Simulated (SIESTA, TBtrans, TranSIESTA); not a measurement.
# 2 layers of NaF(001) between Mo(100) leads (partly relaxed at zero bias, lead layers held): electron transport, part 3 of 3

How does 2 layers of NaF(001) between Mo(100) leads (partly relaxed at zero bias, lead layers held) carry current as the voltage rises? The current runs along the third cell vector; the first and last atoms are layers of the leads.

SIESTA 5.4.2, TranSIESTA 5.4.2 and TBtrans 5.4.2; LDA, numerical atomic orbitals (DZP), PseudoDojo norm-conserving files converted to PSML; periodic bulk run (the session's first sound run).

So far. Step 3 (Bulk run of the lead): SIESTA lists orbital radii in bohr. The longest on the lead's atoms, 7.67 bohr, is 4.06 Å, so two such orbitals overlap up to 8.12 Å; the nearest atoms of layers two apart are 8.21 Å apart. The projectors of the pseudopotentials let the Hamiltonian reach a little farther than the overlap. Step 4 (The junction at zero bias): The open region is not held to a fixed charge; it ends 0.0074 electron under neutrality, which is small.

### 5. T(E) at 0 V

This step: LDA, numerical atomic orbitals (DZP), PseudoDojo norm-conserving files converted to PSML; open system by non-equilibrium Green functions (TBtrans 5.4.2).

T(E) comes from the Green function of the saved Hamiltonian with both leads attached, energy by energy.

TBT.fdf

```
TS.Voltage 0 eV
%block TBT.k
  16 0 0 0.0
  0 16 0 0.0
  0 0 1 0.0
%endblock TBT.k
%block TBT.Contour.line
  from -1.02 eV to 1.02 eV
  delta 0.04 eV
  method mid-rule
%endblock TBT.Contour.line
TBT.T.Bulk true
TBT.DOS.Gf true
TBT.T.Eig 0
TBT.Elecs.Eta 0.0001 eV
%include DEV.fdf
```

The run is started by

```bash
> OMP_NUM_THREADS=1 mpirun -n 4 tbtrans TBT.fdf > main.tbt0.out
```

Output:

```text
[set-up: chosen lines alone; mixer, timer, moment and ruler lines and repeats of a warning are left out throughout]
                           *  WELCOME TO TBtrans  *
reinit: Reading from file TBT.fdf
reinit: System Label: DEV
tbt: Number of transport k-points = 130
tbt: Electronic temperature (reference)             =  300.0000 K
tbt: No applied bias
tbt:           >> Electrodes <<
tbt: >> Left
tbt:   Chemical shift                               =    0.000000 eV
tbt:   Electronic temperature                       =  300.000000 K
tbt:   Electrode self-energy imaginary Eta          =  0.1000E-03 eV
tbt: >> Right
tbt:   Chemical shift                               =    0.000000 eV
tbt:   Electronic temperature                       =  300.000000 K
tbt:   Electrode self-energy imaginary Eta          =  0.1000E-03 eV
ts:              >> TBtrans contour <<
 Left principal cell is perfect!
 Right principal cell is perfect!
Region (8): [A]-device
  [ 5 -- 12 ]
  [ 1 -- 4 ]
  [ 13 -- 16 ]
  [ 8 -- 12 ]
Region (3): [TRI] device region
tbt: [memory] sum of electrode and sparse: 7.887 MB
tbt: Estimated file size of DEV.TBT.nc: 6.964 MB
[...]
Currents (ensure entire Fermi function window):
Left -> Right, V [V] / I [A]:  0.00000     V /  0.00000     A
Left -> Right, V [V] / P [W]:  0.00000     V /  0.00000     W
```

Wall time 71 s (4 MPI ranks of Arm Neoverse V2, shared host); peak memory 0.2 GiB.

Numbers from this step:

```yaml
transmission_at_the_fermi_level: 0.01211
open_channels_of_the_lead: 1.679
conductance: 0.01235 G₀
conductance_per_area: 9.58e12 S/m²
thermopower: -19.57 μV/K
```

One spin. Transmission against energy, zero at the Fermi level:

| energy (eV) | transmission |
| --- | --- |
| -1.000 | 2.2e-4 |
| -0.800 | 7.3e-4 |
| -0.600 | 7.3e-4 |
| -0.560 | 0.0239 |
| -0.480 | 0.0192 |
| -0.400 | 0.00145 |
| -0.200 | 0.00199 |
| 0.000 | 0.0121 |
| 0.200 | 0.0269 |
| 0.320 | 0.0703 |
| 0.400 | 0.0632 |
| 0.600 | 0.0679 |
| 0.800 | 0.0901 |
| 0.880 | 0.108 |
| 1.000 | 0.0945 |

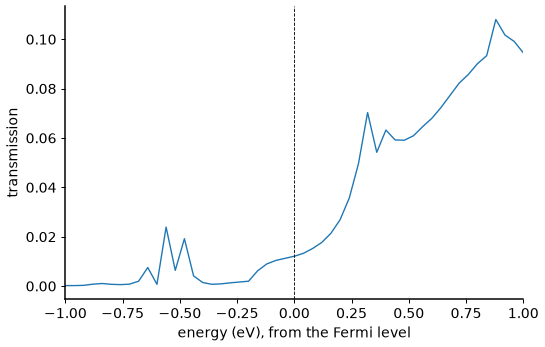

Transmission, plotted against energy.

At the mean Fermi level; k in fractions of b1, b2. Transmission by k, the first 40 of 130 rows:

| k1 | k2 | weight | t |
| --- | --- | --- | --- |
| -0.4375 | 0 | 0.007812 | 5.89e-4 |
| -0.375 | 0 | 0.007812 | 7.10e-4 |
| -0.3125 | 0 | 0.007812 | 5.85e-7 |
| -0.25 | 0 | 0.007812 | 2.94e-7 |
| -0.1875 | 0 | 0.007812 | 9.17e-7 |
| -0.125 | 0 | 0.007812 | 0.2905 |
| -0.0625 | 0 | 0.007812 | 0.1066 |
| 0 | 0 | 0.003906 | 6.14e-6 |
| 0.5 | 0 | 0.003906 | 5.00e-4 |
| -0.4375 | 0.0625 | 0.007812 | 3.90e-4 |
| -0.375 | 0.0625 | 0.007812 | 4.64e-4 |
| -0.3125 | 0.0625 | 0.007812 | 2.16e-6 |
| -0.25 | 0.0625 | 0.007812 | 2.99e-5 |
| -0.1875 | 0.0625 | 0.007812 | 0.002514 |
| -0.125 | 0.0625 | 0.007812 | 0.1158 |
| -0.0625 | 0.0625 | 0.007812 | 0.0932 |
| 0 | 0.0625 | 0.007812 | 0.1066 |
| 0.0625 | 0.0625 | 0.007812 | 0.0932 |
| 0.125 | 0.0625 | 0.007812 | 0.1158 |
| 0.1875 | 0.0625 | 0.007812 | 0.002514 |
| 0.25 | 0.0625 | 0.007812 | 2.99e-5 |
| 0.3125 | 0.0625 | 0.007812 | 2.16e-6 |
| 0.375 | 0.0625 | 0.007812 | 4.64e-4 |
| 0.4375 | 0.0625 | 0.007812 | 3.90e-4 |
| 0.5 | 0.0625 | 0.007812 | 3.09e-4 |
| -0.4375 | 0.125 | 0.007812 | 0.001334 |
| -0.375 | 0.125 | 0.007812 | 4.87e-6 |
| -0.3125 | 0.125 | 0.007812 | 4.81e-11 |
| -0.25 | 0.125 | 0.007812 | 3.04e-4 |
| -0.1875 | 0.125 | 0.007812 | 0.005093 |
| -0.125 | 0.125 | 0.007812 | 0.02117 |
| -0.0625 | 0.125 | 0.007812 | 0.1158 |
| 0 | 0.125 | 0.007812 | 0.2905 |
| 0.0625 | 0.125 | 0.007812 | 0.1158 |
| 0.125 | 0.125 | 0.007812 | 0.02117 |
| 0.1875 | 0.125 | 0.007812 | 0.005093 |
| 0.25 | 0.125 | 0.007812 | 3.04e-4 |
| 0.3125 | 0.125 | 0.007812 | 4.81e-11 |
| 0.375 | 0.125 | 0.007812 | 4.87e-6 |
| 0.4375 | 0.125 | 0.007812 | 0.001334 |

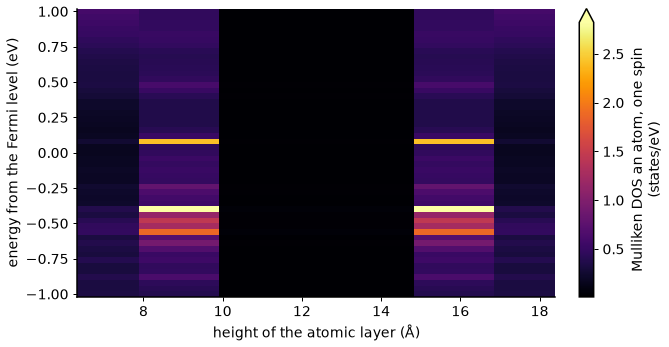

Mulliken DOS an atom, one spin over height of the atomic layer and energy from the Fermi level.

One spin. Table of open channels of the lead by energy, zero at the Fermi level:

| energy (eV) | open channels of the lead |
| --- | --- |
| -1.000 | 1.84 |
| -0.920 | 1.80 |
| -0.800 | 1.74 |
| -0.720 | 1.69 |
| -0.600 | 1.62 |
| -0.520 | 1.52 |
| -0.400 | 1.57 |
| -0.320 | 1.57 |
| -0.200 | 1.69 |
| -0.120 | 1.73 |
| 0.000 | 1.68 |
| 0.120 | 1.73 |
| 0.200 | 1.93 |
| 0.320 | 2.10 |
| 0.400 | 2.40 |
| 0.480 | 2.41 |
| 0.600 | 2.40 |
| 0.720 | 2.55 |
| 0.800 | 2.62 |
| 0.880 | 2.91 |
| 1.000 | 2.95 |

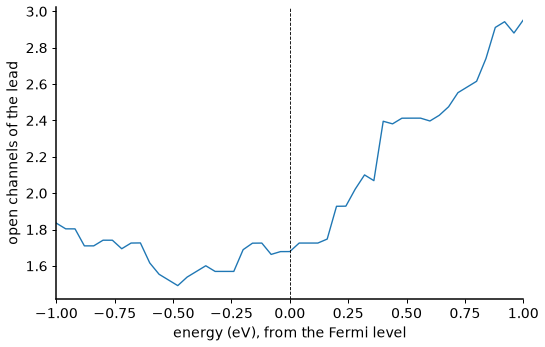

Open channels of the lead, plotted against energy.

The density of states, device has structure finer than the step of the table below, so its rows give means over 0.1 eV, whole bins alone (the curve runs from -1 to 1 eV). Peaks (eV: height): -0.56: 4.87, -0.40: 7.48, 0.08: 5.44.

One spin; device region. Density of states, device against energy, zero at the Fermi level; means over each step:

| energy (eV) | density of states, device (states/eV) |
| --- | --- |
| -0.9 | 1.75 |
| -0.8 | 1.72 |
| -0.7 | 2.03 |
| -0.6 | 3.02 |
| -0.5 | 3.76 |
| -0.4 | 4.43 |
| -0.3 | 1.79 |
| -0.2 | 1.63 |
| -0.1 | 1.44 |
| 0.0 | 1.55 |
| 0.1 | 2.78 |
| 0.2 | 1.18 |
| 0.3 | 1.22 |
| 0.4 | 1.49 |
| 0.5 | 1.75 |
| 0.6 | 1.59 |
| 0.7 | 1.67 |
| 0.8 | 1.98 |
| 0.9 | 2.09 |

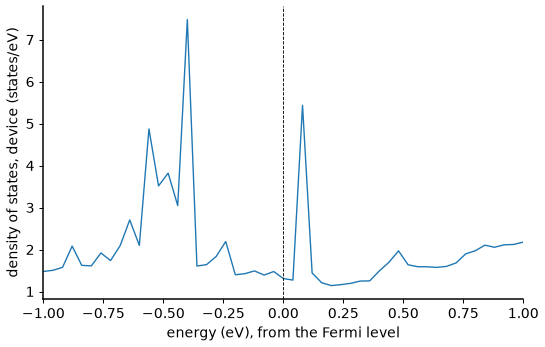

Density of states, device against energy.

The conductance is 0.0123 G0. The thermopower is negative, since T(E) rises through the Fermi level. By hand: With G0 = 2e²/h = 77.48 µS, G = 0.0123 × 77.48 µS = 0.957 µS, a resistance of 1.05 MΩ a cell. Mott's formula S = −(π²k²T/3e) d ln T/dE has the factor 7.33 µV/K × eV at 300 K; T(−0.05 eV) = 0.01106 and T(+0.05 eV) = 0.01379 give a slope of 2.21 per eV and S ≈ -16.2 µV/K, against -19.6 from the full integral. Per area that is a resistance of 0.104 Ω µm². The largest transmission lies at k = (-0.12, 0.00), 0.29.

### 6. The open system under bias

This step: LDA, numerical atomic orbitals (DZP), PseudoDojo norm-conserving files converted to PSML; open system by non-equilibrium Green functions (TranSIESTA 5.4.2).

The lower lead's level is set to -0.15 eV and the upper one's to +0.15 eV. The run starts from the density of the voltage before, since a large jump in bias often fails to converge.

DEV.fdf

```
SystemLabel DEV
NumberOfAtoms 16
NumberOfSpecies 3
%block ChemicalSpeciesLabel
  1 42 Mo
  2 9 F
  3 11 Na
%endblock ChemicalSpeciesLabel
LatticeConstant 1.0 Ang
%block LatticeVectors
  3.160000 0.000000 0.000000
  0.000000 3.160000 0.000000
  0.000000 0.000000 24.730000
%endblock LatticeVectors
AtomicCoordinatesFormat Ang
%block AtomicCoordinatesAndAtomicSpecies
  0.000000 0.000000 0.790000 1
  1.580000 1.580000 2.370000 1
  0.000000 0.000000 3.950000 1
  1.580000 1.580000 5.530000 1
  0.000000 0.000000 7.103751 1
  1.580000 1.580000 8.647920 1
  1.580000 1.580000 11.161189 2
  0.000000 0.000000 11.168132 3
  0.000000 0.000000 13.568813 2
  1.580000 1.580000 13.561860 3
  0.000000 0.000000 16.082081 1
  1.580000 1.580000 17.626253 1
  0.000000 0.000000 19.200000 1
  1.580000 1.580000 20.780000 1
  0.000000 0.000000 22.360000 1
  1.580000 1.580000 23.940000 1
%endblock AtomicCoordinatesAndAtomicSpecies
XC.Functional LDA
XC.Authors PW92
PAO.BasisSize DZP
PAO.EnergyShift 0.01 Ry
PAO.SplitNorm 0.15
Mesh.Cutoff 300 Ry
ElectronicTemperature 300 K
Spin non-polarized
MaxSCFIterations 120
SCF.MustConverge true
SCF.DM.Tolerance 0.002
SCF.H.Tolerance 0.03 eV
TS.SCF.DM.Tolerance 0.0001
TS.SCF.H.Tolerance 3.675e-04 Ry
SCF.Mixer.Method Pulay
SCF.Mixer.Weight 0.05
SCF.Mixer.History 4
WriteMullikenPop 1
%block kgrid.MonkhorstPack
  8 0 0 0.0
  0 8 0 0.0
  0 0 2 0.0
%endblock kgrid.MonkhorstPack
%block TS.Elecs
  Left
  Right
%endblock TS.Elecs
%block TS.Elec.Left
  HS ELEC.TSHS
  DM-init bulk
  chemical-potential Left
  semi-inf-direction -A3
  electrode-position 1
  bulk true
  Eta 0.0001 eV
  Out-of-core true
  tbt.Out-of-core false
%endblock TS.Elec.Left
%block TS.Elec.Right
  HS ELEC.TSHS
  DM-init bulk
  chemical-potential Right
  semi-inf-direction +A3
  electrode-position end -1
  bulk true
  Eta 0.0001 eV
  Out-of-core true
  tbt.Out-of-core false
%endblock TS.Elec.Right
%block TS.ChemPots
  Left
  Right
%endblock TS.ChemPots
%block TS.ChemPot.Left
  mu V/2
  contour.eq
    begin
      C-Left
      T-Left
    end
%endblock TS.ChemPot.Left
%block TS.Contour.C-Left
  part circle
  from -80.0 eV + V/2 to -10 kT + V/2
  points 40
  method g-legendre
%endblock TS.Contour.C-Left
%block TS.Contour.T-Left
  part tail
  from prev to inf
  points 10
  method g-fermi
%endblock TS.Contour.T-Left
%block TS.ChemPot.Right
  mu -V/2
  contour.eq
    begin
      C-Right
      T-Right
    end
%endblock TS.ChemPot.Right
%block TS.Contour.C-Right
  part circle
  from -80.0 eV - V/2 to -10 kT - V/2
  points 40
  method g-legendre
%endblock TS.Contour.C-Right
%block TS.Contour.T-Right
  part tail
  from prev to inf
  points 10
  method g-fermi
%endblock TS.Contour.T-Right
TS.Elecs.Neglect.Principal true
TS.Contours.Eq.Pole 2.5 eV
%block TS.Contours.nEq
  neq
%endblock TS.Contours.nEq
%block TS.Contour.nEq.neq
  part line
  from -|V|/2 - 5 kT to |V|/2 + 5 kT
  delta 0.02 eV
  method mid-rule
%endblock TS.Contour.nEq.neq
Diag.ParallelOverK true
SaveElectrostaticPotential true
DM.UseSaveDM true
SolutionMethod transiesta
TS.Voltage -0.3 eV
TS.SCF.dQ.Converge false
TS.Contours.nEq.Eta 0.005 eV
```

The run is started by

```bash
> OMP_NUM_THREADS=1 mpirun -n 4 siesta DEV.fdf > main.scf-0.3.out
```

Output:

```text
[set-up: chosen lines alone; mixer, timer, moment and ruler lines and repeats of a warning are left out throughout]
                           *  WELCOME TO SIESTA  *
reinit: Reading from file DEV.fdf
reinit: System Label: DEV
Semicore shell(s) with  8 electrons included in the valence for Mo
Semicore shell(s) with  8 electrons included in the valence for Na
# WARNING: This information might be incomplete!
siesta: System type = bulk
initatomlists: Number of atoms, orbitals, and projectors:     16   272   258
redata: Spin configuration                          = none
redata: Mesh Cutoff                                 =   300.0000 Ry
redata: Max. number of SCF Iter                     =      120
Total number of electrons:   200.000000
siesta: k-grid: Number of k-points = 77
Electrode: Left has very few k-points in the semi-infinite direction, at least 20 is recommended.
ts: Voltage                                         =   -0.3000 Volts
ts: Electronic temperature                          =  300.000000 K
ts: Solution method                                 =    BTD
ts:           >> Electrodes <<
ts: >> Left
ts:   Semi-infinite direction for electrode         = negative wrt. E3
ts:   Chemical shift                                =   -0.150000 eV
ts:   Electronic temperature                        =  300.000000 K
ts:   Bulk H, S in electrode region                 =    T
ts: >> Right
ts:   Semi-infinite direction for electrode         = positive wrt. E3
ts:   Chemical shift                                =    0.150000 eV
ts:   Electronic temperature                        =  300.000000 K
ts:   Bulk H, S in electrode region                 =    T
ts:            >> Residual contour <<
ts:    Number of poles                              =   16
ts:    Number of poles                              =   16
ts:          >> Equilibrium contour <<
ts:         >> non-Equilibrium contour <<
 Left principal cell is perfect!
 Right principal cell is perfect!
Attempting to read DM, EDM from TSDE file... Succeeded...
                     *  WELCOME TO TRANSIESTA  *
InitMesh: MESH = 36 x 36 x 270 = 349920
InitMesh: Mesh cutoff (required, used) =   300.000   329.444 Ry
[...]
transiesta: Charge distribution, target =    200.00000
Total charge                  [Q]  :    199.99245
Device                        [D]  :     86.36938
Left                          [E1] :    54.29402
Left                 / device [C1] :     1.66452
Right                         [E2] :    54.29402
Right                / device [C2] :     1.66454
Other                         [O]  :      1.70598
Excess charge                [dQ]  : -7.54545E-03
ts-q:         D        E1        C1        E2        C2         dQ
ts-q:    87.363    54.294    -1.688    54.294     1.860 -0.217E+01
[...]
iscf     Eharris(eV)        E_KS(eV)     FreeEng(eV)     dDmax    Ef(eV) dHmax(eV)
ts-scf:    1   -32909.173935   -33256.555123   -33256.555123  0.602540 -3.854194 99.027560
ts-q:   145.895    54.294     1.957    54.294  -105.119 -0.470E+02
ts-scf:    2   167221.738132    28599.247110    28599.247110136.365458 -3.854194**********
[... further lines left out ...]
ts-scf:  118  2901681.571567   619315.054568   619315.054568440.002649 -3.854194**********
ts-q:    88.513    54.294     1.700    54.294     1.720  0.223E+01
ts-scf:  119   -33096.736497   -33459.957536   -33459.957536440.022656 -3.854194 22.533389
ts-q:    88.450    54.294     1.716    54.294     1.702  0.216E+01
ts-scf:  120   -33459.956297   -33459.705028   -33459.705028  0.018383 -3.854194 23.342348
SCF_NOT_CONV: SCF did not converge in maximum number of steps (required).
[...]
Stopping Program from Node:    0
```

Run time: 18 min. Hardware: 4 MPI ranks; peak memory 1 GiB.

No converged result was reached; the numbers in the log don't describe the system.

Under bias the cycle did not settle; smaller steps in voltage or gentler mixing are the usual cure. The sweep ends here.

### 7. Summary of results

```yaml
conductance_first_run: 0.0123 G₀
```

In words: The zero-bias conductance is 0.0123 G0; for this first case no current-voltage curve was obtained, because fewer than two biased runs ended. The junction passes 0.73 % of what the lead's channels allow. The relaxation did not reach its force limit, so the geometry of all these runs is only partly relaxed. The transverse mesh and the energy step were not refined, so the conductance is not shown to be converged. TranSIESTA warns that the electrodes have fewer than the 20 k-points along the current that it recommends. The barrier is strained to the lead's lattice, with one termination and registry; semilocal functionals give it too small a gap.

[Logs are printed without paths, hosts, clocks, repeated set-up lines and the standing remarks that a program may print on its own settings, such as how far it seeks lower states.]

[Hosts, paths, dates, database ids (printed as entryN), source tags and the programs' standing remarks are cut or masked in the printed files.]

[The hand estimate by Mott's formula is printed only where it lies within 25 % of the full integral.]
